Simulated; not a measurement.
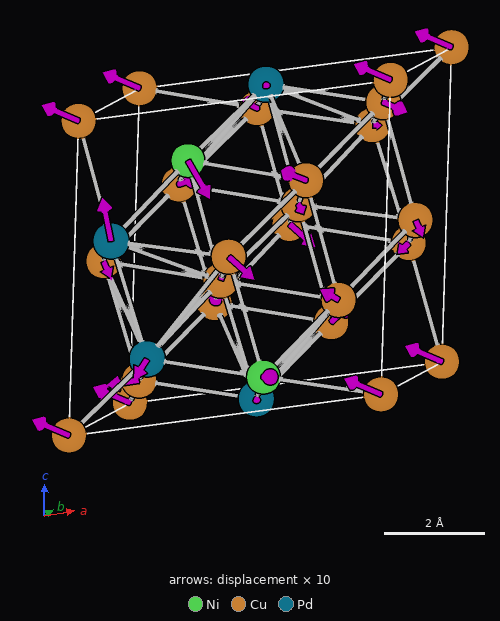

A relaxation of solid Cu₁₅Ni₂Pd₃ (a generated structure, set up in P1) (coarse preliminary run). The starting structure is drawn; purple arrows show the displacements (the part carried along by the change of the cell is left out), magnified 10 times.

A ball-and-stick model of the cell of the calculation, seen slightly off an axis.

Case: elements placed on the bcc lattice with unlike neighbours.

Theory: DFT PBEsol, scalar-relativistic, plane waves, PAW. Settings: plane-wave cutoff 420 eV; k-point mesh 2 × 2 × 2; occupations gaussian; smearing width 0.1 eV; mesh shifted by (0.5, 0.5, 0.5); collinear spin; cell and atoms relaxed; force threshold 0.04 eV/Å; at most 50 steps.

What did the optimiser do to the structure, and how much energy did it gain?

After 3 accepted moves (4 points after the start) the energy has fallen by 36.1 meV per atom. Largest force component: 0.84 eV/Å at the start, 0.013 eV/Å at the end. Pressure: −6.97 GPa at the start and −0.03 GPa at the end. The SCF was repeated once at an unchanged geometry on a basis and grid sized afresh for the cell, which shifted the energy by 0.4 meV per atom at most. The largest move relative to the cell is that of a Cu atom, 0.10 Å along [−3 −3 2]. Largest moves by element: Cu 0.10 Å, Pd 0.10 Å, Ni 0.10 Å. The volume changes by −4.9 %, with a 6.353 → 6.243 Å (−1.7 %), b 6.353 → 6.247 Å (−1.7 %), c 6.353 → 6.237 Å (−1.8 %), α 80.9° → 81.3°, β 80.9° → 81.5°. Some distances before and after: Cu–Ni 2.556 → 2.376 Å, Cu–Pd 2.933 → 2.760 Å, Cu–Pd 2.924 → 2.772 Å, Cu–Cu 2.548 → 2.401 Å. The space group stays P1 (No. 1). The program noted that the starting moments weren't kept. Cost: 3.5 min on 4 threads of Arm Neoverse V2, with other jobs on the host, peak memory 1.5 GiB.

Limits of the set-up: the k-point mesh is coarse for a cell with partly filled bands.
